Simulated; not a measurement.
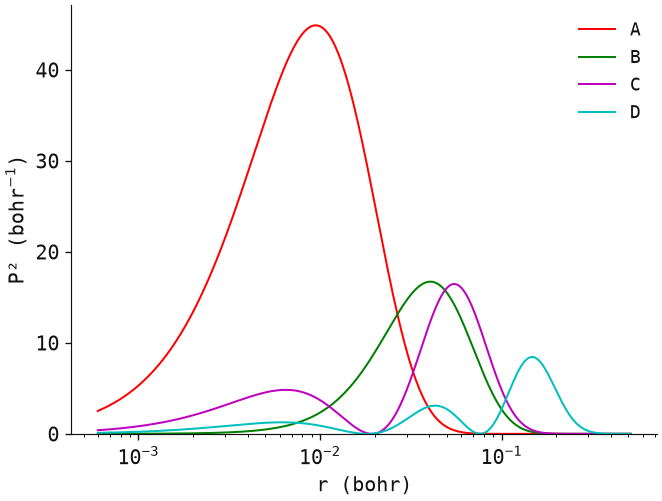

System: Po⁷³⁺ (Z = 84, 11 electrons), configuration [Ne] 3s1. Computed with the in-house radial solver: Dirac Kohn-Sham, PBE, spin-unpolarised, spherical densities, point nucleus.

```
Z 84
configuration [Ne] 3s1 3p0 4s0 3d0
relativity Dirac
functional pbe,pbe
spin unpolarised
j_filling energy
nucleus point
c 137.035999084
```

The plot shows the radial probability densities P² (large components) of 2s, 3s, 2p1/2 and 1s.

Which curve belongs to which orbital?

Answer. A is 1s; B is 2p1/2; C is 2s; D is 3s. 1s: outer maximum at 0.00946 bohr, ⟨r⟩ = 0.0155 bohr, 0 nodes, eigenvalue −100.1 keV; 2p1/2: outer maximum at 0.0400 bohr, ⟨r⟩ = 0.0521 bohr, 0 nodes, eigenvalue −22.86 keV; 2s: outer maximum at 0.0550 bohr, ⟨r⟩ = 0.0637 bohr, 1 node, eigenvalue −23.41 keV; 3s: outer maximum at 0.148 bohr, ⟨r⟩ = 0.154 bohr, 2 nodes, eigenvalue −9663 eV.

The run behind this took 0.11 s of wall time on one thread (processor not recorded).
